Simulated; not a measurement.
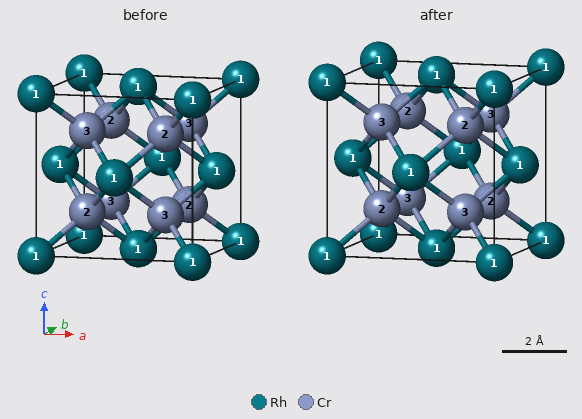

The structure of crystalline Cr₂Rh (a generated structure, set up in Fm-3m) before (left) and after (right) a relaxation, at one scale.

A ball-and-stick model of the conventional cell (4 times the calculation's cell), seen slightly off an axis. Lengths and directions refer to the drawn axes.

The start is a swapped structure.

Level of theory: DFT, PAW plane waves, PBE. Settings: plane-wave cutoff 420 eV; k-point mesh 8 × 8 × 8; occupations fermi dirac; smearing width 0.1 eV; non-collinear spin; cell and atoms relaxed; at most 60 steps.

Question: Summarise the run.

Answer: The atoms keep their places relative to the cell (all moves are under 0.005 Å). Cell: a = b = c 5.145 → 5.503 Å (+7.0 %). Volume +22.4 %. Near-neighbour distances that change, for instance: Cr2–Cr3 2.573 → 2.752 Å, Rh1–Cr2 2.228 → 2.383 Å. The space group stays Fm-3m (No. 225). After 6 accepted moves (8 points after the start) the energy has fallen by 2.552 eV per cell of the calculation. With the target pressure of 20 GPa, the enthalpy E + pV changes by −1.601 eV per cell of the calculation. All forces vanish by symmetry, so only the cell relaxes. Pressure: 99.44 GPa at the start and 19.99 GPa at the end. The SCF was repeated twice at an unchanged geometry on a basis and grid sized afresh for the cell, which shifted the energy by 20.9 meV per cell of the calculation at most. The program noted that the starting moments weren't kept. The run may lie on a higher electronic state than the lowest, so the end point isn't shown to be the ground-state structure. The run took about 21 core-minutes on a shared host.
